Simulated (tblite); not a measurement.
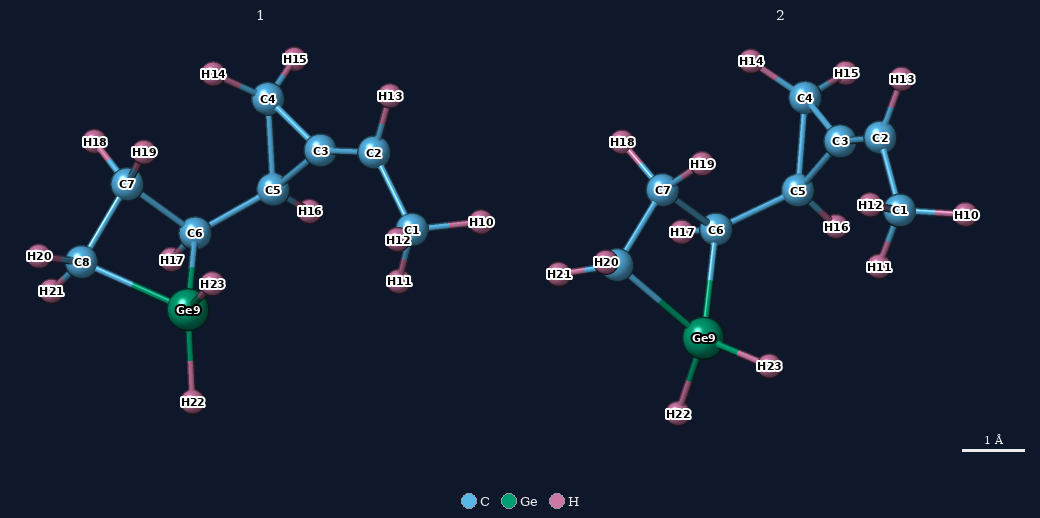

Two geometries of C8H14Ge, drawn at one scale. One is the start of a relaxation, the other its converged end. A ball-and-stick model, seen at a tilt.

These are results of GFN2-xTB geometry optimisation, gas phase in tblite, not measurements. 

Question: Which geometry has the lower energy?

Answer: Structure 2 is the relaxed one. The atom that moves furthest after the best rigid fit is H23 (1.84 Å). By element the largest moves are H 1.84 Å, Ge 0.78 Å, C 0.70 Å. Some distances before and after: C6–Ge9 1.898 → 2.011 Å, C7–H19 1.136 → 1.091 Å, C1–H10 1.134 → 1.090 Å, C6–C7 1.500 → 1.541 Å. Among the angles between lasting bonds that change: H22–Ge9–H23 117.5° → 106.2°, C6–C7–C8 90.8° → 101.7°, C8–Ge9–H23 109.6° → 116.7°. Among other motions, torsion angles change about C5–C6 by about 35°. Over 171 geometry steps the energy falls by 104.7 kJ/mol.

Cost: the GFN2-xTB geometry optimisation behind this (23 atoms in its input) needed 1.4 s of wall time on one thread of Arm Neoverse V2, with a peak memory of 0.18 GiB. The host was shared, so the time is rough.
